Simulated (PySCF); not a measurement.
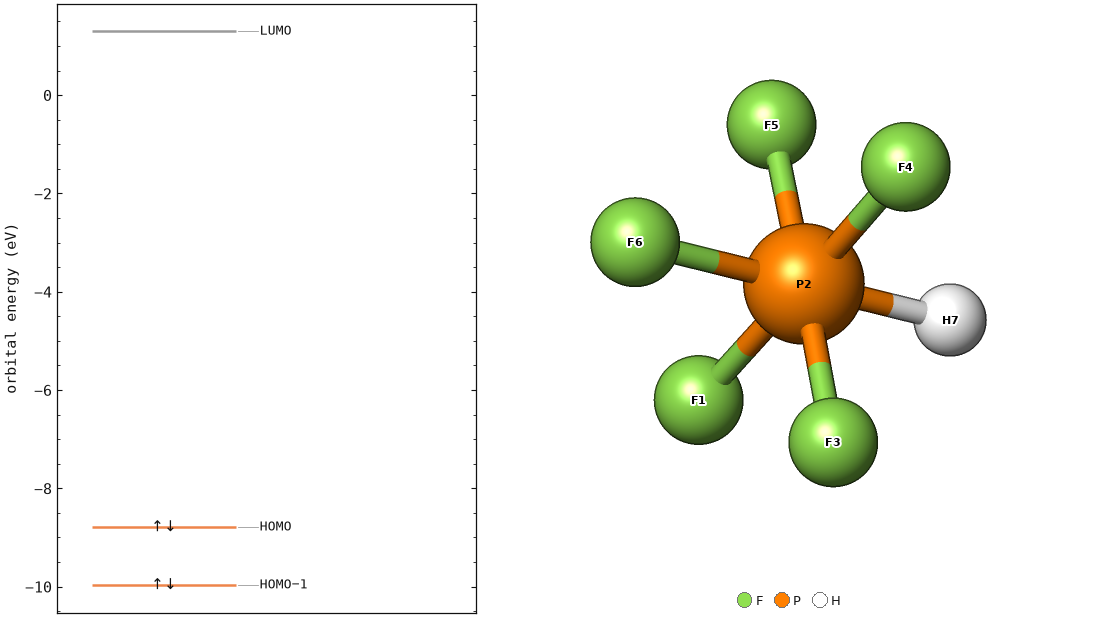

PHF₅⁻, SMILES [H][P-](F)(F)(F)(F)F. Kohn-Sham orbital energies near the frontier, PBE0/def2-SVPD (IEF-PCM acetone), PySCF 2.14.0, at a PBE0-D3(BJ)/def2-SVP geometry (no frequency check); empty levels in grey, levels within 0.03 eV side by side.

Question: Where do the frontier orbitals lie?

Answer: HOMO at −8.79 eV, LUMO at 1.30 eV, 10.09 eV apart.

Question: How far below the HOMO does the next level lie?

Answer: 1.18 eV.

Known limits of this run: empty levels above zero depend strongly on the basis.

The TDDFT PBE0/def2-SVPD run behind this (7 atoms in its input) took 15 s of wall time on one thread of Arm Neoverse V2, with a peak memory of 0.66 GiB. The host was shared with other jobs.
